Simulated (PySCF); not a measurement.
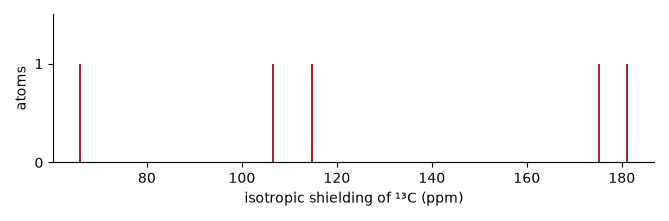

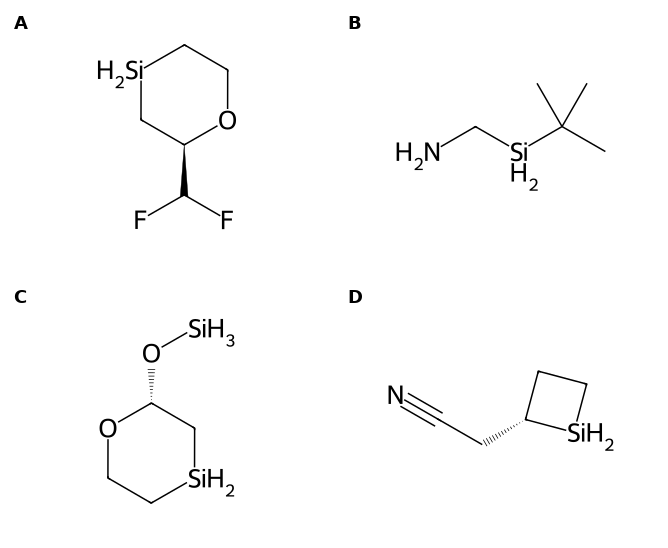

The sticks are computed shieldings of one of the molecules, for one fixed geometry (PBE0-D3(BJ)/def2-SVP) with near-equal lines merged to their mean. Low shielding means a high chemical shift. Method: GIAO PBE0/pcSseg-1 NMR shielding, non-relativistic, IEF-PCM chloroform (PySCF 2.14.0).

### Which molecule gives this pattern?

A, `FC(F)[C@H]1C[SiH2]CCO1`. Its 5 C atoms give lines at 66.0, 106.5, 114.8, 175.2, 181.1 ppm.

Time and hardware: 4 timed runs behind this (PBE0/pcSseg-1 NMR shielding; inputs of 16 to 22 atoms) took 45 to 77 s of wall time each, on one thread of Arm Neoverse N1. The hosts were shared with other jobs, which can slow a run.
